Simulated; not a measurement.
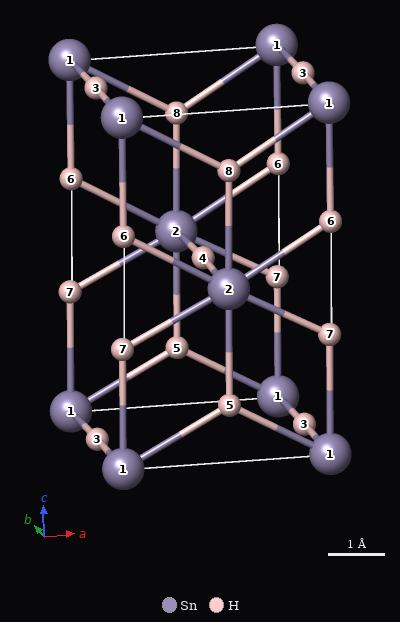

Figure 1. The structure as given in the input (ball-and-stick view of the cell of the calculation, seen slightly off an axis; atoms are numbered from 1 in the order of the input).

**SnH3: geometry relaxation (part 1 of 3)**

System: SnH3 (P1, 8 atoms in the cell).
Method: DFT PBE, scalar-relativistic, plane waves, PAW.

The structure was made by swapping elements on the sites of another compound; it need not be a known phase. The run did not end well. It belongs to a series of runs on one base structure; here: Li3N type (P6/mmm, No. 191); cell x2, atoms moved at random (sigma 0.05 Å) and cell strained at random (1.5 %), then relaxed without symmetry. Figures and captions count atoms from 1; the log counts them from 0 in places.

## Input file
```yaml
crystal:
  lattice:
    - [-1.8941972114, 3.3254085787, -0.0269242]
    - [0.0418787786, -0.0079641635, 3.9981848933]
    - [5.6453394814, 3.3039010382, 0.054088161]
  atoms:
    - { symbol: Sn, position: [-0.0098697665, -0.0085181544, 0.0040958923] }
    - { symbol: Sn, position: [0.5058954522, 0.0045613058, 0.4927475867] }
    - { symbol: H, position: [-0.0034815929, 0.5130118739, 0.0028368738] }
    - { symbol: H, position: [0.5138381617, 0.5233613554, 0.4956624266] }
    - { symbol: H, position: [0.501888512, -0.016214658, 0.1647535669] }
    - { symbol: H, position: [0.9948216095, -0.0110112503, 0.6663742411] }
    - { symbol: H, position: [0.9900853088, -0.0026308194, 0.3433320052] }
    - { symbol: H, position: [0.5068223152, -0.0025596531, 0.8301974074] }
basis:
  ecutwfc: 420
kpoints:
  mp_grid: { grid: [6, 6, 4] }
hamiltonian:
  xc: pbe
scf:
  occupations: { method: gaussian, width: 0.1 }
output:
  forces: true
  stress: true
  eigenvalues: true
relax:
  adjacent_minimum: "off"
  f_tol: 0.015
  max_steps: 120
  cell: { stress_tol: 0.15 }
```

Launch command:
```bash
dft run input.yaml --threads 1 --pin off --max-ram 2560MiB --backend cpu --events-out ev --progress --plain --runs-dir out
```

## Output
```
Engine: dft, aarch64-unknown-linux-gnu
Pseudopotentials: kind: paw
Pseudopotential: Sn, paw, valence charge 14, recommended cutoff 420 eV (normal), Sn.paw
Pseudopotential: H, paw, valence charge 1, recommended cutoff 420 eV (normal), H.paw
Functional definition: PBE
  parameter kappa = 0.804
  parameter beta = 0.06672455060314922
  exchange = pbe_x(kappa = kappa, mu = beta*pi^2/3)
  correlation = pbe_c(beta = beta)
Crystal: 8 atoms, lattice volume = 100.068 Å³
Basis set: ecut = 420 eV, 1967 PW (Γ), exchange–correlation on 54×54×90 points (8 copies of the dense FFT grid, shifted against one another)
Bands: 25, of which v1, the nominal top of the filled ones, is band 17 counted from 1 (16 counted from 0)
Symmetry: 1 space group operations
Space group: P1 (ITA 1), of the structure as read, at distance tolerance 4.6e-5 Å
k-points: 76 of 144 (time reversal used)
Non-local potential: Sn, projectors of the file, l = 0: 2, l = 1: 2, l = 2: 2, l = 3: 2
Non-local potential: H, projectors of the file, l = 0: 2, l = 1: 1
PAW form: soft (Blöchl's): semilocal exchange-correlation on the pseudo side does not see the compensation charge
PAW one-centre angular grid: Sn, 590 points (default); XC on 64 Gauss nodes
PAW one-centre angular grid: H, 110 points (default); XC on 64 Gauss nodes
Initial density: superposition of atomic densities (neutral atoms: chi_scale 0, normalization atom), corrected by the library's trained network
Initial wavefunctions: pseudopotential atomic-orbital guess
Functional: x = pbe(κ = 0.804, μ = 0.2195149727645171), c = pbe(β = 0.06672455060314922)
SCF iter   1: F=—  HF=-12139.294973 eV  |F-HF|=—  |Δ(HF+E_count)|=         —  Δρ=3.36e-3  dr2=1.58e-2  ethr=1.77e-3  ⟨swp⟩=6.4  Hψ=9520  notcnv=0  defer=35
preconditioner: auto → LDOS  [metal: Δε(μ)=0.036 eV  Ē_g=19.239 eV  σ=0.100 eV  W_gap=0.20  n_scr=18 (ndim 8)  ℏωp=21.6 eV  f_vac=0.090  D(μ)=1.82/eV (n_scr^D=6)  β→1.0]
SCF iter   2: F=—  HF=-12139.294007 eV  |F-HF|=—  |Δ(HF+E_count)|=   9.66e-4  Δρ=1.91e-3  dr2=5.11e-3  ethr=4.64e-5  ⟨swp⟩=2.9  Hψ=4163  notcnv=0  defer=130
SCF iter   3: F=—  HF=-12139.292650 eV  |F-HF|=—  |Δ(HF+E_count)|=   1.36e-3  Δρ=8.27e-4  dr2=9.41e-4  ethr=1.50e-5  ⟨swp⟩=2.1  Hψ=2984  notcnv=0  defer=130
SCF iter   4: F=—  HF=-12139.292545 eV  |F-HF|=—  |Δ(HF+E_count)|=   1.05e-4  Δρ=4.32e-4  dr2=3.00e-4  ethr=2.77e-6  ⟨swp⟩=2.1  Hψ=2950  notcnv=0  defer=130
SCF iter   5: F=—  HF=-12139.292466 eV  |F-HF|=—  |Δ(HF+E_count)|=   7.87e-5  Δρ=1.18e-4  dr2=1.68e-5  ethr=8.82e-7  ⟨swp⟩=2.2  Hψ=3056  notcnv=0  defer=130
SCF iter   6: F=—  HF=-12139.292469 eV  |F-HF|=—  |Δ(HF+E_count)|=   3.01e-6  Δρ=2.60e-5  dr2=7.69e-7  ethr=4.94e-8  ⟨swp⟩=2.0  Hψ=1987  notcnv=0  defer=130
SCF iter   7: F=-12139.292469 eV  HF=-12139.292469 eV  |F-HF|=7.30e-8  |Δ(HF+E_count)|=   1.02e-7  Δρ=8.94e-6  dr2=7.86e-8  ethr=2.94e-10  ⟨swp⟩=8.8  Hψ=11315  notcnv=0
SCF 1 converged in 7 iterations: F = -12139.292469 eV  dr2 = 7.86e-8
  greatest PAW one-centre occupation: 0.992 electrons in one spin orbital (limit 2), on the Sn atom at site 1 (counted from 0), in its partial waves of l = 2
relax step   1: F+E_penalty+E_count = -12139.29246934 eV  Δ(F+E_penalty+E_count) = +0.000e0 eV  max|allowed force component| = 3.083e-1 eV/Å  Δτ_max = 0.0000 Å  P = -0.516 GPa  Ω = 100.068 Å³  (7 SCF iters, dr2 threshold 1.00e-7 eV, accepted)
Crystal: 8 atoms, lattice volume = 97.397 Å³
Basis set: ecut = 420 eV, 1913 PW (Γ), exchange–correlation on 54×54×90 points (8 copies of the dense FFT grid, shifted against one another)
Initial density: handed on by an earlier stage of this run
Initial wavefunctions: those handed on with the density
iter 1 solved again at ethr=4.74e-4 eV; its pass at ethr=3.10e-3 eV (dr2=1.61e-1 eV) is discarded
SCF iter   1: F=—  HF=-12139.388746 eV  |F-HF|=—  |Δ(HF+E_count)|=         —  Δρ=1.26e-2  dr2=1.62e-1  ethr=4.74e-4  ⟨swp⟩=1.4  Hψ=11558  notcnv=0
preconditioner: auto → LDOS  [metal: Δε(μ)=0.018 eV  Ē_g=19.299 eV  σ=0.100 eV  W_gap=0.10  n_scr=18 (ndim 8)  ℏωp=21.9 eV  f_vac=0.076  D(μ)=0.91/eV (n_scr^D=2)  β→1.0]
SCF iter   2: F=—  HF=-12139.358623 eV  |F-HF|=—  |Δ(HF+E_count)|=   3.01e-2  Δρ=4.92e-3  dr2=3.63e-2  ethr=4.74e-4  ⟨swp⟩=3.0  Hψ=4142  notcnv=0
SCF iter   3: F=—  HF=-12139.349067 eV  |F-HF|=—  |Δ(HF+E_count)|=   9.56e-3  Δρ=2.42e-3  dr2=7.46e-3  ethr=1.07e-4  ⟨swp⟩=2.1  Hψ=3783  notcnv=0
SCF iter   4: F=—  HF=-12139.346624 eV  |F-HF|=—  |Δ(HF+E_count)|=   2.44e-3  Δρ=6.47e-4  dr2=4.43e-4  ethr=2.19e-5  ⟨swp⟩=2.0  Hψ=2789  notcnv=0
SCF iter   5: F=—  HF=-12139.346565 eV  |F-HF|=—  |Δ(HF+E_count)|=   5.89e-5  Δρ=1.73e-4  dr2=3.40e-5  ethr=1.30e-6  ⟨swp⟩=3.0  Hψ=3202  notcnv=0
SCF iter   6: F=—  HF=-12139.346563 eV  |F-HF|=—  |Δ(HF+E_count)|=   2.29e-6  Δρ=4.23e-5  dr2=2.58e-6  ethr=1.00e-7  ⟨swp⟩=2.2  Hψ=3162  notcnv=0
SCF iter   7: F=-12139.346562 eV  HF=-12139.346562 eV  |F-HF|=4.21e-8  |Δ(HF+E_count)|=   3.44e-7  Δρ=1.11e-5  dr2=7.71e-8  ethr=2.35e-9  ⟨swp⟩=6.9  Hψ=9327  notcnv=0
SCF 2 converged in 7 iterations: F = -12139.346562 eV  dr2 = 7.71e-8
[... from here on the iterations of each SCF are left out, up to the last one ...]
relax step   2: F+E_penalty+E_count = -12139.34656234 eV  Δ(F+E_penalty+E_count) = -5.409e-2 eV  max|allowed force component| = 3.105e-1 eV/Å  Δτ_max = 0.1940 Å  P = +0.629 GPa  Ω = 97.397 Å³  energy of the carried Pulay correction = +2.515e-3 eV  (7 SCF iters, dr2 threshold 8.00e-7 eV, accepted)
Crystal: 8 atoms, lattice volume = 98.791 Å³
Basis set: ecut = 420 eV, 1939 PW (Γ), exchange–correlation on 54×54×90 points (8 copies of the dense FFT grid, shifted against one another)
preconditioner: auto → LDOS  [metal: Δε(μ)=0.046 eV  Ē_g=19.285 eV  σ=0.100 eV  W_gap=0.24  n_scr=18 (ndim 8)  ℏωp=21.8 eV  f_vac=0.094  D(μ)=1.53/eV (n_scr^D=6)  β→1.0]
SCF 3 converged in 6 iterations: F = -12139.439268 eV  dr2 = 4.92e-7
relax step   3: F+E_penalty+E_count = -12139.43926815 eV  Δ(F+E_penalty+E_count) = -9.271e-2 eV  max|allowed force component| = 1.791e-1 eV/Å  Δτ_max = 0.0581 Å  P = +0.017 GPa  Ω = 98.791 Å³  energy of the carried Pulay correction = +1.194e-3 eV  (6 SCF iters, dr2 threshold 8.00e-7 eV, accepted)
Crystal: 8 atoms, lattice volume = 99.571 Å³
Basis set: ecut = 420 eV, 1953 PW (Γ), exchange–correlation on 54×54×90 points (8 copies of the dense FFT grid, shifted against one another)
preconditioner: auto → LDOS  [metal: Δε(μ)=0.078 eV  Ē_g=19.340 eV  σ=0.100 eV  W_gap=0.41  n_scr=20 (ndim 8)  ℏωp=21.7 eV  f_vac=0.095  D(μ)=0.93/eV (n_scr^D=2)  β→1.0]
SCF 4 converged in 6 iterations: F = -12139.675397 eV  dr2 = 6.68e-8
relax step   4: F+E_penalty+E_count = -12139.67539685 eV  Δ(F+E_penalty+E_count) = -2.361e-1 eV  max|allowed force component| = 2.970e-1 eV/Å  Δτ_max = 0.0854 Å  P = +0.244 GPa  Ω = 99.571 Å³  energy of the carried Pulay correction = +4.629e-4 eV  (6 SCF iters, dr2 threshold 8.00e-7 eV, accepted)
Crystal: 8 atoms, lattice volume = 100.089 Å³
Basis set: ecut = 420 eV, 1965 PW (Γ), exchange–correlation on 54×54×90 points (8 copies of the dense FFT grid, shifted against one another)
preconditioner: auto → LDOS  [metal: Δε(μ)=0.056 eV  Ē_g=19.449 eV  σ=0.100 eV  W_gap=0.29  n_scr=20 (ndim 8)  ℏωp=21.6 eV  f_vac=0.099  D(μ)=0.71/eV (n_scr^D=2)  β→1.0]
SCF 5 converged in 5 iterations: F = -12139.941253 eV  dr2 = 7.23e-7
relax step   5: F+E_penalty+E_count = -12139.94125343 eV  Δ(F+E_penalty+E_count) = -2.659e-1 eV  max|allowed force component| = 3.083e-1 eV/Å  Δτ_max = 0.0641 Å  P = +1.584 GPa  Ω = 100.089 Å³  energy of the carried Pulay correction = -1.973e-5 eV  (5 SCF iters, dr2 threshold 8.00e-7 eV, accepted)
Crystal: 8 atoms, lattice volume = 103.022 Å³
Basis set: ecut = 420 eV, 2017 PW (Γ), exchange–correlation on 54×54×90 points (8 copies of the dense FFT grid, shifted against one another)
preconditioner: auto → LDOS  [metal: Δε(μ)=0.023 eV  Ē_g=19.420 eV  σ=0.100 eV  W_gap=0.13  n_scr=24 (ndim 8)  ℏωp=21.3 eV  f_vac=0.113  D(μ)=0.69/eV (n_scr^D=2)  β→1.0]
SCF 6 converged in 6 iterations: F = -12140.083910 eV  dr2 = 4.10e-8
relax step   6: F+E_penalty+E_count = -12140.08390959 eV  Δ(F+E_penalty+E_count) = -1.427e-1 eV  max|allowed force component| = 3.100e-1 eV/Å  Δτ_max = 0.0729 Å  P = +1.445 GPa  Ω = 103.022 Å³  energy of the carried Pulay correction = -2.704e-3 eV  (6 SCF iters, dr2 threshold 8.00e-7 eV, accepted)
Crystal: 8 atoms, lattice volume = 106.517 Å³
Basis set: ecut = 420 eV, 2087 PW (Γ), exchange–correlation on 54×54×90 points (8 copies of the dense FFT grid, shifted against one another)
preconditioner: auto → Kerker (q_TF=auto, 2.255 Å⁻¹)  [metal: Δε(μ)=0.069 eV  Ē_g=19.359 eV  σ=0.100 eV  W_gap=0.37  n_scr=24 (ndim 8)  ℏωp=21.0 eV  f_vac=0.123  D(μ)=0.40/eV (n_scr^D=0)]
SCF 7 converged in 7 iterations: F = -12140.174772 eV  dr2 = 1.68e-7
relax step   7: F+E_penalty+E_count = -12140.17477227 eV  Δ(F+E_penalty+E_count) = -9.086e-2 eV  max|allowed force component| = 1.691e-1 eV/Å  Δτ_max = 0.0625 Å  P = +0.669 GPa  Ω = 106.517 Å³  energy of the carried Pulay correction = -5.804e-3 eV  (7 SCF iters, dr2 threshold 8.00e-7 eV, accepted)
Crystal: 8 atoms, lattice volume = 110.119 Å³
Basis set: ecut = 420 eV, 2147 PW (Γ), exchange–correlation on 54×54×90 points (8 copies of the dense FFT grid, shifted against one another)
preconditioner: auto → Resta (q_TF=auto, 2.243 Å⁻¹)  ε∞=2.1  [insulator: Δε(μ)=0.225 eV  Ē_g=19.303 eV  σ=0.100 eV  W_gap=0.56  n_scr=24 (ndim 8)  ℏωp=20.6 eV  f_vac=0.133  D(μ)=0.51/eV (n_scr^D=0)  ε∞_Penn≈2.1]
SCF 8 converged in 6 iterations: F = -12140.190350 eV  dr2 = 1.57e-7
relax step   8: F+E_penalty+E_count = -12140.19035032 eV  Δ(F+E_penalty+E_count) = -1.558e-2 eV  max|allowed force component| = 4.155e-2 eV/Å  Δτ_max = 0.0858 Å  P = -0.168 GPa  Ω = 110.119 Å³  energy of the carried Pulay correction = -8.892e-3 eV  (6 SCF iters, dr2 threshold 8.00e-7 eV, accepted)
Crystal: 8 atoms, lattice volume = 109.559 Å³
Basis set: ecut = 420 eV, 2143 PW (Γ), exchange–correlation on 54×54×90 points (8 copies of the dense FFT grid, shifted against one another)
preconditioner: auto → Kerker (q_TF=auto, 2.245 Å⁻¹)  [metal: Δε(μ)=0.059 eV  Ē_g=19.296 eV  σ=0.100 eV  W_gap=0.31  n_scr=24 (ndim 8)  ℏωp=20.7 eV  f_vac=0.122  D(μ)=0.44/eV (n_scr^D=0)]
SCF 9 converged in 5 iterations: F = -12140.196970 eV  dr2 = 6.45e-7
relax step   9: F+E_penalty+E_count = -12140.19696975 eV  Δ(F+E_penalty+E_count) = -6.619e-3 eV  max|allowed force component| = 5.050e-2 eV/Å  Δτ_max = 0.0234 Å  P = -0.021 GPa  Ω = 109.559 Å³  energy of the carried Pulay correction = -8.419e-3 eV  (5 SCF iters, dr2 threshold 8.00e-7 eV, accepted)
Crystal: 8 atoms, lattice volume = 109.822 Å³
preconditioner: auto → Kerker (q_TF=auto, 2.244 Å⁻¹)  [metal: Δε(μ)=0.055 eV  Ē_g=19.295 eV  σ=0.100 eV  W_gap=0.29  n_scr=24 (ndim 8)  ℏωp=20.7 eV  f_vac=0.124  D(μ)=0.43/eV (n_scr^D=0)]
SCF 10 converged in 6 iterations: F = -12140.202740 eV  dr2 = 1.60e-7
relax step  10: F+E_penalty+E_count = -12140.20274048 eV  Δ(F+E_penalty+E_count) = -5.771e-3 eV  max|allowed force component| = 2.943e-2 eV/Å  Δτ_max = 0.0731 Å  P = -0.018 GPa  Ω = 109.822 Å³  energy of the carried Pulay correction = -8.642e-3 eV  (6 SCF iters, dr2 threshold 1.70e-7 eV, accepted)
Crystal: 8 atoms, lattice volume = 111.061 Å³
Basis set: ecut = 420 eV, 2163 PW (Γ), exchange–correlation on 54×54×90 points (8 copies of the dense FFT grid, shifted against one another)
preconditioner: auto → Resta (q_TF=auto, 2.240 Å⁻¹)  ε∞=2.1  [insulator: Δε(μ)=0.211 eV  Ē_g=19.341 eV  σ=0.100 eV  W_gap=0.51  n_scr=26 (ndim 8)  ℏωp=20.5 eV  f_vac=0.126  D(μ)=0.46/eV (n_scr^D=0)  ε∞_Penn≈2.1]
SCF 11 converged in 7 iterations: F = -12140.150594 eV  dr2 = 2.23e-8
relax step  11: F+E_penalty+E_count = -12140.15059387 eV  Δ(F+E_penalty+E_count) = +5.215e-2 eV  max|allowed force component| = 5.340e-1 eV/Å  Δτ_max = 0.1951 Å  P = +1.506 GPa  Ω = 111.061 Å³  energy of the carried Pulay correction = -9.682e-3 eV  (7 SCF iters, dr2 threshold 1.27e-7 eV, rejected (line search))
Crystal: 8 atoms, lattice volume = 111.209 Å³
Basis set: ecut = 420 eV, 2161 PW (Γ), exchange–correlation on 54×54×90 points (8 copies of the dense FFT grid, shifted against one another)
preconditioner: auto → Resta (q_TF=auto, 2.239 Å⁻¹)  ε∞=2.1  [insulator: Δε(μ)=0.265 eV  Ē_g=19.230 eV  σ=0.100 eV  W_gap=0.55  n_scr=26 (ndim 8)  ℏωp=20.5 eV  f_vac=0.127  D(μ)=0.49/eV (n_scr^D=0)  ε∞_Penn≈2.1]
SCF 12 converged in 9 iterations: F = -12140.209816 eV  dr2 = 5.89e-11
relax step  12: F+E_penalty+E_count = -12140.20981554 eV  Δ(F+E_penalty+E_count) = -7.075e-3 eV  max|allowed force component| = 1.862e-2 eV/Å  Δτ_max = 0.0917 Å  P = +0.118 GPa  Ω = 111.209 Å³  energy of the carried Pulay correction = -9.806e-3 eV  (9 SCF iters, accepted)
Crystal: 8 atoms, lattice volume = 112.181 Å³
Basis set: ecut = 420 eV, 2185 PW (Γ), exchange–correlation on 54×54×90 points (8 copies of the dense FFT grid, shifted against one another)
preconditioner: auto → Resta (q_TF=auto, 2.236 Å⁻¹)  ε∞=2.1  [insulator: Δε(μ)=0.273 eV  Ē_g=19.245 eV  σ=0.100 eV  W_gap=0.64  n_scr=26 (ndim 8)  ℏωp=20.4 eV  f_vac=0.128  D(μ)=0.55/eV (n_scr^D=0)  ε∞_Penn≈2.1]
SCF 13 converged in 5 iterations: F = -12140.208240 eV  dr2 = 2.78e-7
relax step  13: F+E_penalty+E_count = -12140.20824002 eV  Δ(F+E_penalty+E_count) = +1.576e-3 eV  max|allowed force component| = 9.377e-2 eV/Å  Δτ_max = 0.0533 Å  P = +0.306 GPa  Ω = 112.181 Å³  energy of the carried Pulay correction = -1.061e-2 eV  (5 SCF iters, dr2 threshold 3.97e-7 eV, rejected (line search))
Crystal: 8 atoms, lattice volume = 111.891 Å³
Basis set: ecut = 420 eV, 2179 PW (Γ), exchange–correlation on 54×54×90 points (8 copies of the dense FFT grid, shifted against one another)
preconditioner: auto → Resta (q_TF=auto, 2.237 Å⁻¹)  ε∞=2.1  [insulator: Δε(μ)=0.295 eV  Ē_g=19.217 eV  σ=0.100 eV  W_gap=0.63  n_scr=26 (ndim 8)  ℏωp=20.5 eV  f_vac=0.127  D(μ)=0.55/eV (n_scr^D=0)  ε∞_Penn≈2.1]
SCF 14 converged in 7 iterations: F = -12140.210735 eV  dr2 = 6.10e-10
```

Cost: the PBE cell relaxation behind this (8 atoms in its input) was stopped at its time limit after 9.6 min of wall time on one thread of Arm Neoverse V1, with a peak memory of 0.47 GiB. The host was shared with other jobs. The program was a development build.
